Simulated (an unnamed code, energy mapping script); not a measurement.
# VSe2 monolayer: J from the energies of magnetic orders

Aim: the exchange couplings of VSe2 monolayer from the energies of a few collinear orders, and the ordering temperature that they give.

Program: the unnamed code. Level of theory: PBE with U = 0.64 eV on V d, ortho-atomic projectors; plane waves, U on orthogonalised atomic orbitals unless named otherwise, collinear spin, no spin–orbit coupling. Results are calculated unless marked as measured.

### 1. Set-up

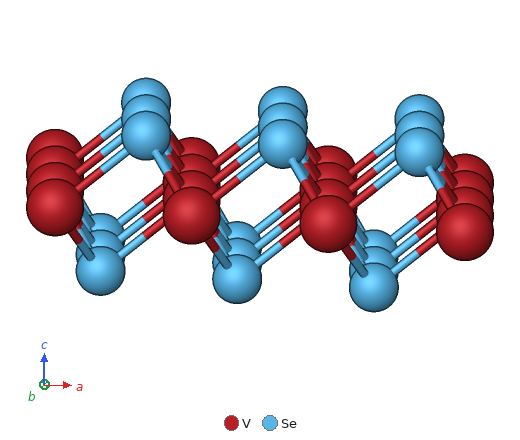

Start, viewed nearly edge on; vanadium red, selenium blue. 3×3×1 cells are drawn. Some periodic images of atoms are drawn too.

The cell holds 3 atoms: 1 V and 2 Se. Cell: a = 3.355 Å, b = 3.355 Å, c = 18.067 Å, α = 90.0°, β = 90.0°, γ = 120.0°. It derives from VSe2. one layer cut from the bulk crystal, unrelaxed, 15 A of vacuum. Vacuum lies along c.

As a file:

```cif
data_structure
_symmetry_space_group_name_H-M 'P 1'
_symmetry_Int_Tables_number 1
_cell_length_a 3.3550
_cell_length_b 3.3550
_cell_length_c 18.0670
_cell_angle_alpha 90.000
_cell_angle_beta 90.000
_cell_angle_gamma 120.000
_cell_volume 176.12
loop_
_atom_site_label
_atom_site_type_symbol
_atom_site_fract_x
_atom_site_fract_y
_atom_site_fract_z
_atom_site_occupancy
V1 V 0.00000 0.00000 0.50000 1
Se2 Se 0.66667 0.33333 0.58488 1
Se3 Se 0.33333 0.66667 0.41512 1
```

A Hubbard U penalises fractional filling of the shell. It raises the cost of virtual hops to the neighbours, so couplings that rest on such hops usually weaken.

### 2. Probe run

One run in the crystal's own cell, under PBE with U = 2.56 eV on V d, ortho-atomic projectors, shows which elements keep a moment. Transition or f elements with 0.3 μB or more enter the spin model; moments induced on other atoms do not.

Contents of input.yaml:

```yaml
crystal:
  lattice:
    - [3.354999867, 0.0, 0.0]
    - [-1.677499934, 2.905515115, 0.0]
    - [0.0, 0.0, 18.067]
  atoms:
    - { symbol: V, position: [0.0, 0.0, 0.5], spin: 2.0 }
    - { symbol: Se, position: [0.666666667, 0.333333333, 0.584879] }
    - { symbol: Se, position: [0.333333333, 0.666666667, 0.415121] }
magnetization:
  spin_polarized: true
kpoints:
  mp_grid: { grid: [9, 9, 1] }
hamiltonian:
  xc: pbe
  hubbard:
    sites: [{ species: V, l: d, u_eff: 2.56 }]
    projectors: ortho-atomic
scf:
  occupations: { method: fermi_dirac, width: 0.05 }
output:
  eigenvalues: true
```

The run is started by

```
dft run input.yaml --threads 4 --pin off --max-ram 8192MiB --backend cpu --events-out ev --progress --plain --runs-dir out
```

Numbers of over 12 decimals in the logs are rounded to 6 here.

Output:

```text
Engine: dft, aarch64-unknown-linux-gnu
Pseudopotentials: kind: paw
Pseudopotential: V, paw, valence charge 13, recommended cutoff 420 eV (normal), V.paw
Pseudopotential: Se, paw, valence charge 16, recommended cutoff 420 eV (normal), Se.paw
Functional definition: PBE
  parameter kappa = 0.804
  parameter beta = 0.066725
  exchange = pbe_x(kappa = kappa, mu = beta*pi^2/3)
  correlation = pbe_c(beta = beta)
Crystal: 3 atoms, lattice volume = 176.117 Å³
Basis set: ecut = 420 eV, 3493 PW (Γ)
Bands: 29, of which v1, the nominal top of the filled ones, is band 23 counted from 1 (22 counted from 0)
Symmetry: 12 space group operations
Space group: P-3m1 (ITA 164), of the structure as read, at distance tolerance 5.6e-5 Å
Magnetic group: BNS 164.85 (UNI 1315), of the structure as read, at distance tolerance 5.6e-5 Å
k-points: 12 of 81
Non-local potential: V, projectors of the file, l = 0: 3, l = 1: 2, l = 2: 3, l = 3: 1
Non-local potential: Se, projectors of the file, l = 0: 2, l = 1: 2, l = 2: 3, l = 3: 1
PAW form: soft (Blöchl's): semilocal exchange-correlation on the pseudo side does not see the compensation charge
PAW one-centre angular grid: V, 590 points (default); XC on 64 Gauss nodes
PAW one-centre angular grid: Se, 590 points (default); XC on 64 Gauss nodes
Initial density: superposition of atomic densities (neutral atoms: chi_scale 0, normalization atom)
Starting moments: Σ|m| = 2 μB on 1 of 3 sites
Initial wavefunctions: pseudopotential atomic-orbital guess
Functional: x = pbe(κ = 0.804, μ = 0.219515), c = pbe(β = 0.066725)
iter 1 solved again at ethr=2.69e-3 eV; its pass at ethr=3.10e-3 eV (dr2=1.21e0 eV) is discarded
SCF iter   1: F=—  HF=-13849.915467 eV  |F-HF|=—  |Δ(HF+E_count)|=         —  Δρ=1.96e-2 (↑1.96e-2 ↓1.41e-2)  dr2=1.24e0  dr2_m=3.03e-1  M=1.191 μB ∫|m|=2.095 μB  β_m=0.30  ethr=2.69e-3  ⟨swp⟩=1.0  Hψ=4299  notcnv=0
preconditioner: auto → none  [metal: Δε(μ)=0.024 eV  Ē_g=8.884 eV  σ=0.050 eV  W_gap=0.12  n_scr=18 (ndim 8)  ℏωp=11.5 eV  f_vac=0.634  D(μ)=1.15/eV (n_scr^D=6)  sad-step TF]
SCF iter   2: F=—  HF=-13849.981880 eV  |F-HF|=—  |Δ(HF+E_count)|=   6.64e-2  Δρ=1.20e-2 (↑9.50e-3 ↓1.20e-2)  dr2=1.13e0  dr2_m=1.18e-1  M=1.198 μB ∫|m|=2.220 μB  β_m=0.30  ethr=2.69e-3  ⟨swp⟩=2.1  Hψ=825  notcnv=0
preconditioner: auto → Resta (q_TF=auto, 2.173 Å⁻¹)  ε∞=2.7  [insulator: Δε(μ)=0.159 eV  Ē_g=8.728 eV  σ=0.050 eV  W_gap=0.51  n_scr=18 (ndim 8)  ℏωp=11.5 eV  f_vac=0.634  D(μ)=1.02/eV (n_scr^D=4)  ε∞_Penn≈2.7  vacuum switching on, ρ_ref=5.5e-3 e/Å³]
spin=Collinear: Resta preconditioning applied to the charge; magnetization (m = ρ↑ − ρ↓) channel mixes plain (no charge-response kernel on spin).
[...]
SCF 2 converged in 10 iterations: F = -13850.037907 eV  dr2 = 8.52e-9
The result is that of the SCF that stage 1 started: 0.057 eV lower in free energy than the state whose close was followed first; 27 iterations were spent on what was left
Symmetry: 4 space group operations
k-points: 25 of 81
[...]
spin=Collinear: Resta preconditioning applied to the charge; magnetization (m = ρ↑ − ρ↓) channel mixes plain (no charge-response kernel on spin).
[...]
SCF 3 converged in 7 iterations: F = -13850.057154 eV  dr2 = 1.61e-9
[...]
spin=Collinear: Resta preconditioning applied to the charge; magnetization (m = ρ↑ − ρ↓) channel mixes plain (no charge-response kernel on spin).
[...]
SCF 4 converged in 2 iterations: F = -13850.057154 eV  dr2 = 7.24e-10
Symmetry: 2 space group operations
k-points: 41 of 81
[...]
spin=Collinear: Resta preconditioning applied to the charge; magnetization (m = ρ↑ − ρ↓) channel mixes plain (no charge-response kernel on spin).
[...]
an SCF along what the orbitals of the run's state read of its open shells (or to have them read: on a GPU, or by another smearing), with 10 of the crystal's symmetry operations given up (41 k-points in place of 12), reached no lower state that the run goes on to. This is no proof of a minimum
SCF converged after 2 iterations
Magnetization: 1.1995 μB (23.0998 up, 21.9002 down)
Absolute magnetization: 2.0572 μB (∫|ρ↑−ρ↓|, with the PAW one-centre terms)
Spin contamination: 0.2065 ħ² per cell (⟨S²⟩ above its minimum at these occupations)
Per-site moments (μB) at R_I (Å): [(1.398894, 1.019105), (-0.151002, 1.019105), (-0.151002, 1.019105)]
Free energy (F): -13850.057154 eV
Harris-Foulkes:  -13850.057154 eV  (|F-HF|=6.11e-10)
Internal energy: -13850.051830 eV  (E = F + TS)
E sigma→0 (E₀):  -13850.054492 eV
Entropy (-TS):   -0.005324 eV (-1.775 meV/atom)
Fermi energy:    0.022586 eV
--- Per-component energies (eV) ---
  E_band       = -1386.337670
  E_kinetic    = 574.793172
  E_local      = -36205.239959  (includes V_loc(G=0)·N_el)
  E_nonlocal   = -1236.405579
  E_hartree    = 17801.575618
  E_xc         = -339.792760
  E_vxc        = -362.854211  (∫ρ·V_xc dr)
  E_hubbard    = 2.248410  (on-site DFT+U / exact-exchange correction)
  E_vhub       = -0.334944  (the Hubbard potential's part of the band-sum identity)
  E_paw        = -4935.392052  (= ΣΔE_a)
  E_vpaw       = 240.550404  (= ΣTr[D̂ρ^β])
  E_aug_tail   = -0.000833  (compensation charges beyond the density's cutoff)
  E_ewald      = 10488.162154
  E_smearing   = -0.005324  (= −TS)
  E_closure    = -0.000000  (closes the sum)
  Σ components = -13850.057154   (vs F -13850.057154, Δ=0.00e0)
--- Band table (eV; the first three rows and the last of 50) ---
  k-point 0 ↑: bands = [... 19 lower, -1.5069, -1.4871, -0.9594, 0.3211, 1.2106, 1.2160, 3.5825, 3.8003, ... 2 higher]
  k-point 1 ↑: bands = [... 19 lower, -1.7353, -1.2943, -1.0127, -0.0329, 0.9855, 1.1930, 2.9607, 3.4829, ... 2 higher]
  k-point 2 ↑: bands = [... 19 lower, -2.2310, -1.7817, -0.9689, -0.5516, 0.8642, 1.0938, 2.3243, 3.2389, ... 2 higher]
  k-point 24 ↓: bands = [... 19 lower, -2.2754, -1.9128, -1.6408, 1.5951, 2.7264, 3.1091, 3.6102, 3.9862, ... 2 higher]
Occupation matrices written to <dir>
```

Elapsed: 51 s, on 4 threads of Arm Neoverse V2, shared host; peak memory 1.2 GiB.

Spin moment in the sphere by atom:

```
atom  spin moment in the sphere (μB)
  V1                            1.40
 Se2                           -0.15
 Se3                           -0.15
```

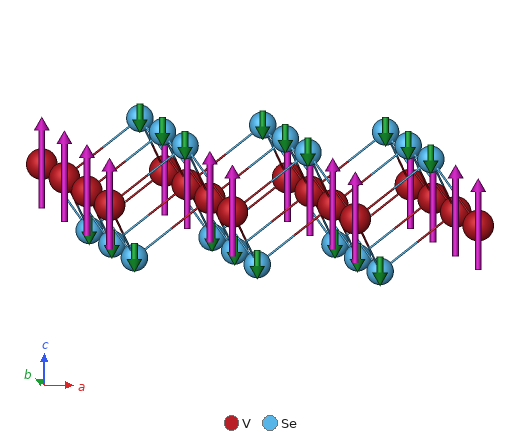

Spin moment in the sphere as arrows, the longest 1.40 μB. Up and down stand for the sign. Arrows give size and sign along the axis of quantisation, drawn up and down the page. Each arrow also spans its atom, so small moments look longer than they are. The two directions have two colours. 3×3×1 cells are drawn. Some periodic images of atoms are drawn too.

The run ends ferromagnetic; V carries the moments.

### 3. One set of occupation matrices for all orders

A corrected shell can settle in several orbital fillings. One parallel run, with an occupation width a fifth wider than the orders use, therefore is to supply the occupation matrices. All orders start from them.

input.yaml, the sections that differ from step 2:

```yaml
kpoints:
  mp_grid: { grid: [11, 11, 1] }
hamiltonian:
  xc: pbe
  hubbard:
    sites: [{ species: V, l: d, u_eff: 0.64 }]
    projectors: ortho-atomic
scf:
  occupations: { method: fermi_dirac, width: 0.06 }
# crystal, magnetization, output: as in step 2
```

Output:

```text
[...]
Crystal: 3 atoms, lattice volume = 176.117 Å³
Basis set: ecut = 420 eV, 3493 PW (Γ)
Bands: 29, of which v1, the nominal top of the filled ones, is band 23 counted from 1 (22 counted from 0)
Symmetry: 12 space group operations
[...]
k-points: 16 of 121
[...]
Starting moments: Σ|m| = 2 μB on 1 of 3 sites
[...]
SCF iter   1: F=—  HF=-13852.015391 eV  |F-HF|=—  |Δ(HF+E_count)|=         —  Δρ=2.10e-2 (↑2.10e-2 ↓1.80e-2)  dr2=1.44e0  dr2_m=4.89e-1  M=1.100 μB ∫|m|=1.722 μB  β_m=0.30  ethr=3.10e-3  ⟨swp⟩=9.2  Hψ=4552  notcnv=0
[...]
SCF iter   9: F=—  HF=-13851.931196 eV  |F-HF|=—  |Δ(HF+E_count)|=   2.52e-3  Δρ=2.31e-3 (↑2.30e-3 ↓2.31e-3)  dr2=4.72e-6  dr2_m=8.58e-3  M=0.960 μB ∫|m|=1.492 μB  β_m=0.30  ethr=2.04e-7  ⟨swp⟩=2.1  Hψ=1657  notcnv=0  defer=16
[...]
spin-set hold released at iteration 9 (site moments contracting): the magnetisation degrees of freedom join the quasi-Newton model from the next iteration; the mixer history was flushed
SCF iter  10: F=—  HF=-13851.932774 eV  |F-HF|=—  |Δ(HF+E_count)|=   1.58e-3  Δρ=1.96e-3 (↑1.96e-3 ↓1.87e-3)  dr2=2.52e-5  dr2_m=5.91e-3  M=0.953 μB ∫|m|=1.476 μB  β_m=0.47  ethr=1.05e-8  ⟨swp⟩=3.0  Hψ=1885  notcnv=0  defer=16
[...]
SCF iter  19: F=-13851.936617 eV  HF=-13851.936617 eV  |F-HF|=9.00e-10  |Δ(HF+E_count)|=   1.35e-8  Δρ=1.31e-6 (↑1.31e-6 ↓6.64e-7)  dr2=1.84e-9  dr2_m=9.65e-10  M=0.881 μB ∫|m|=1.312 μB  ethr=2.53e-11  ⟨swp⟩=1.0  Hψ=2684  notcnv=0
SCF 1 converged in 19 iterations: F = -13851.936617 eV  dr2 = 1.84e-9
[...]
SCF converged after 19 iterations
Magnetization: 0.8810 μB (22.9405 up, 22.0595 down)
Absolute magnetization: 1.3035 μB (∫|ρ↑−ρ↓|, with the PAW one-centre terms)
[...]
Per-site moments (μB) at R_I (Å): [(0.911224, 1.019105), (-0.072723, 1.019105), (-0.072723, 1.019105)]
Free energy (F): -13851.936617 eV
[...]
Internal energy: -13851.923791 eV  (E = F + TS)
E sigma→0 (E₀):  -13851.930204 eV
Entropy (-TS):   -0.012826 eV (-4.275 meV/atom)
Fermi energy:    0.405028 eV
[...]
--- Band table (eV; the first three rows and the last of 32) ---
  k-point 0 ↑: bands = [... 19 lower, -1.5458, -0.3310, -0.3310, 0.0076, 1.1779, 1.1779, 3.6703, 3.6703, ... 2 higher]
  k-point 1 ↑: bands = [... 19 lower, -1.2449, -0.6593, -0.5097, -0.1043, 1.0058, 1.2572, 3.1090, 3.5509, ... 2 higher]
  k-point 2 ↑: bands = [... 19 lower, -1.8834, -0.9418, -0.8251, -0.2584, 0.9326, 1.2879, 2.3933, 3.3539, ... 2 higher]
  k-point 15 ↓: bands = [... 19 lower, -2.8677, -2.2831, -2.2134, 1.5681, 1.8678, 1.9276, 2.8294, 3.3132, ... 2 higher]
Occupation matrices written to <dir>
```

Wall time 4.2 s (4 threads); peak memory 0.57 GiB.

This step gave:

```
final state                       : ferromagnetic
electrons in the corrected shells : 3.865 e
largest moment                    : 0.911 μB
```

### 4. Order 1: parallel, cell A of 6 atoms

The parallel order is the zero of energy for this cell and mesh.

Contents of input.yaml:

```yaml
crystal:
  lattice:
    - [3.354999867, 0.0, 0.0]
    - [-3.354999868, 5.81103023, 0.0]
    - [0.0, 0.0, 18.067]
  atoms:
    - { symbol: V, position: [0.0, 0.0, 0.5], spin: 2.0 }
    - { symbol: V, position: [0.0, 0.5, 0.5], spin: 2.0 }
    - { symbol: Se, position: [0.666666667, 0.166666666, 0.584879] }
    - { symbol: Se, position: [0.666666667, 0.666666667, 0.584879] }
    - { symbol: Se, position: [0.333333333, 0.333333334, 0.415121] }
    - { symbol: Se, position: [0.333333333, 0.833333333, 0.415121] }
magnetization:
  spin_polarized: true
kpoints:
  mp_grid: { grid: [12, 6, 1] }
hamiltonian:
  xc: pbe
  hubbard:
    sites:
      - { species: V, l: d, u_eff: 0.64 }
      - { site: 0, l: d, u_eff: 0.64, starting_ns: [{ spin: up, occupation_matrix: v1_major }, { spin: down, occupation_matrix: v1_minor }] }
      - { site: 1, l: d, u_eff: 0.64, starting_ns: [{ spin: up, occupation_matrix: v1_major }, { spin: down, occupation_matrix: v1_minor }] }
    projectors: ortho-atomic
    occupation_matrices:
      v1_major:
        matrix:
          - [0.523, 0.0, 0.0, 0.0, 0.0]
          - [0.0, 0.531, 0.0, 0.0, 0.053]
          - [0.0, 0.0, 0.531, 0.053, 0.0]
          - [0.0, 0.0, 0.053, 0.451, 0.0]
          - [0.0, 0.053, 0.0, 0.0, 0.451]
      v1_minor:
        matrix:
          - [0.164, 0.0, 0.0, 0.0, 0.0]
          - [0.0, 0.354, 0.0, 0.0, -0.08]
          - [0.0, 0.0, 0.354, -0.08, 0.0]
          - [0.0, 0.0, -0.08, 0.254, 0.0]
          - [0.0, -0.08, 0.0, 0.0, 0.254]
scf:
  occupations: { method: fermi_dirac, width: 0.05 }
output:
  eigenvalues: true
  write_density: true
  write_potential: true
  elf: true
  volumetric_format: npy
```

Output:

```text
[...]
Crystal: 6 atoms, lattice volume = 352.234 Å³
Basis set: ecut = 420 eV, 6929 PW (Γ)
Bands: 57, of which v1, the nominal top of the filled ones, is band 45 counted from 1 (44 counted from 0)
Symmetry: 8 space group operations
[...]
k-points: 25 of 72
[...]
Starting moments: Σ|m| = 4 μB on 2 of 6 sites
[...]
SCF iter   1: F=—  HF=-27704.132150 eV  |F-HF|=—  |Δ(HF+E_count)|=         —  Δρ=2.17e-2 (↑2.17e-2 ↓1.94e-2)  dr2=3.07e0  dr2_m=1.10e0  M=2.147 μB ∫|m|=3.282 μB  β_m=0.30  ethr=3.10e-3  ⟨swp⟩=8.8  Hψ=11778  notcnv=0  defer=16
[...]
SCF iter  21: F=-27703.867134 eV  HF=-27703.867134 eV  |F-HF|=2.50e-8  |Δ(HF+E_count)|=   3.62e-8  Δρ=1.53e-6 (↑1.53e-6 ↓1.02e-6)  dr2=2.76e-8  dr2_m=1.37e-9  M=1.806 μB ∫|m|=2.677 μB  ethr=3.39e-11  ⟨swp⟩=1.0  Hψ=8070  notcnv=0
SCF 1 converged in 21 iterations: F = -27703.867134 eV  dr2 = 2.76e-8
[...]
WARN: The output density's exchange-correlation potential varies sharply where the density is thin. Do not read a vacuum level from v_tot or v_xc, or from such a field of the output density. On a cell that repeats whose density bears no net charge and no dipole along the vacuum's axis use v_es (v_loc + v_h of the components); under efield.dipole_correction with no amplitude use v_es + v_field, which holds any externa [...]
SCF converged after 21 iterations
Magnetization: 1.8057 μB (45.9028 up, 44.0972 down)
Absolute magnetization: 2.6601 μB (∫|ρ↑−ρ↓|, with the PAW one-centre terms)
[...]
Per-site moments (μB) at R_I (Å): [(0.930664, 1.019105), (0.930664, 1.019105), (-0.073479, 1.019105), (-0.073479, 1.019105), (-0.073479, 1.019105), (-0.073479, 1.019105)]
Free energy (F): -27703.867134 eV
[...]
Internal energy: -27703.848559 eV  (E = F + TS)
E sigma→0 (E₀):  -27703.857847 eV
Entropy (-TS):   -0.018575 eV (-3.096 meV/atom)
Fermi energy:    0.410309 eV
[...]
--- Specified on-site occupations, and those of the state reported ---
  electrons in the specified blocks: 7.7340 specified, 7.7266 found
  site 0 (l=d) ↑: largest change of an orbital's occupation 0.0098; electrons 2.4870 specified, 2.4971 found; spectral distance 0.0098
[...]
site 1 (l=d) ↓: largest change of an orbital's occupation 0.0040; electrons 1.3800 specified, 1.3662 found; spectral distance 0.0067
[...]
--- Band table (eV; the first three rows and the last of 50) ---
  k-point 0 ↑: bands = [... 41 lower, -0.7642, -0.7125, -0.3371, -0.3371, -0.0054, 0.5664, 1.0099, 1.1782, ... 8 higher]
  k-point 1 ↑: bands = [... 41 lower, -0.7865, -0.7257, -0.6057, -0.4902, -0.1035, 0.6675, 1.0112, 1.0197, ... 8 higher]
  k-point 2 ↑: bands = [... 41 lower, -0.9489, -0.9259, -0.7827, -0.6324, -0.2356, 0.9068, 0.9273, 0.9796, ... 8 higher]
  k-point 24 ↓: bands = [... 41 lower, -2.5813, -1.8075, -1.8075, 1.4571, 1.4571, 1.6473, 1.6473, 2.0608, ... 8 higher]
Occupation matrices written to <dir>
```

The job ended after 29 s (4 threads; peak memory 1.7 GiB; 1.9 min of CPU time).

Spin moment in the sphere by atom:

```
atom  spin moment in the sphere (μB)
  V1                           0.931
  V2                           0.931
 Se3                          -0.073
 Se4                          -0.073
 Se5                          -0.073
 Se6                          -0.073
```

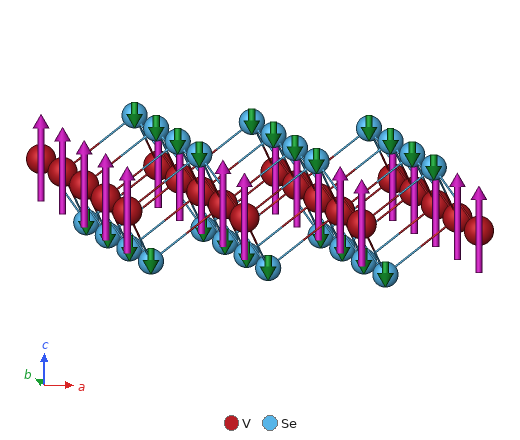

Spin moment in the sphere as arrows, the longest 0.931 μB. Up and down stand for the sign. Arrows give size and sign along the axis of quantisation, drawn up and down the page. Each arrow also spans its atom, so small moments look longer than they are. The two directions have two colours. 3×2×1 cells are drawn. Some periodic images of atoms are drawn too.

The run ends ferromagnetic.

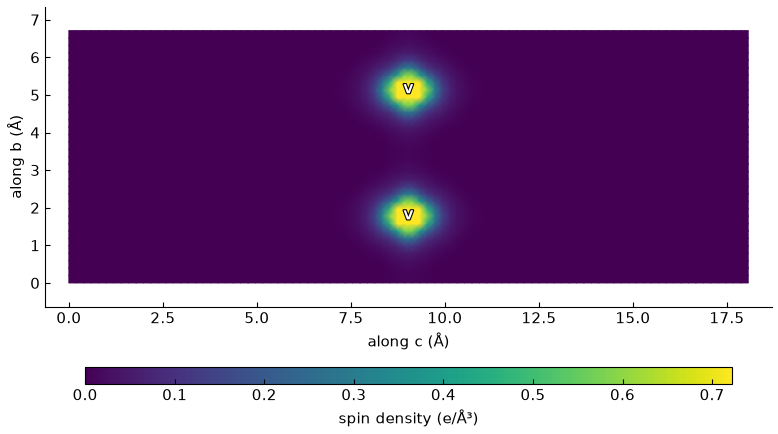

Spin density in the cb plane at fractional x = 0.000, with atoms of V within 0.2 Å of it. The map starts off the cell's origin, so that atoms lie inside it.

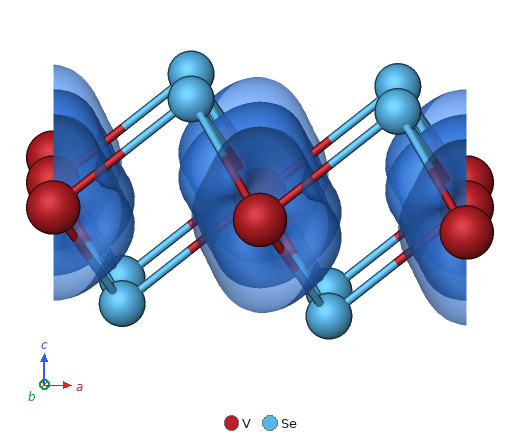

Surface of spin density = 0.034 e/Å³, which holds about 70 % of the integral of its size. 2×1×1 cells are drawn.

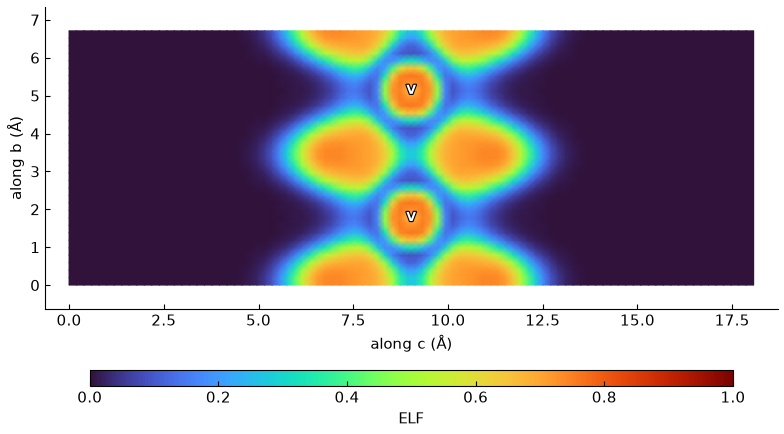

ELF in the cb plane at fractional x = 0.000, with atoms of V within 0.2 Å of it. It is the smooth field of the valence electrons, not physical close to the nuclei. The map starts off the cell's origin, so that atoms lie inside it.

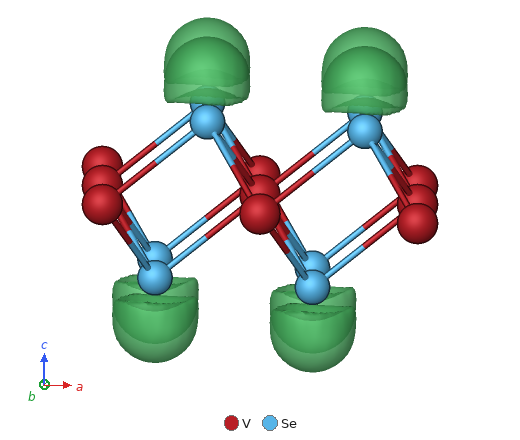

Surface of ELF = 0.81. 2×1×1 cells are drawn.

[end of part 1 of 3]

[Logs and program files are shortened in this print: banners, set-up blocks, solver, clock and traceback lines can be left out without a mark of their own.]

[Logs are printed without paths, hosts, clocks, repeated set-up lines and the standing remarks that a program may print on its own settings, such as how far it seeks lower states.]

[Hosts, paths, dates, database ids (printed as entryN), source tags and the programs' standing remarks are cut or masked in the printed files.]

[Where a cell is said to come from a database of computed structures, the database is the Materials Project.]
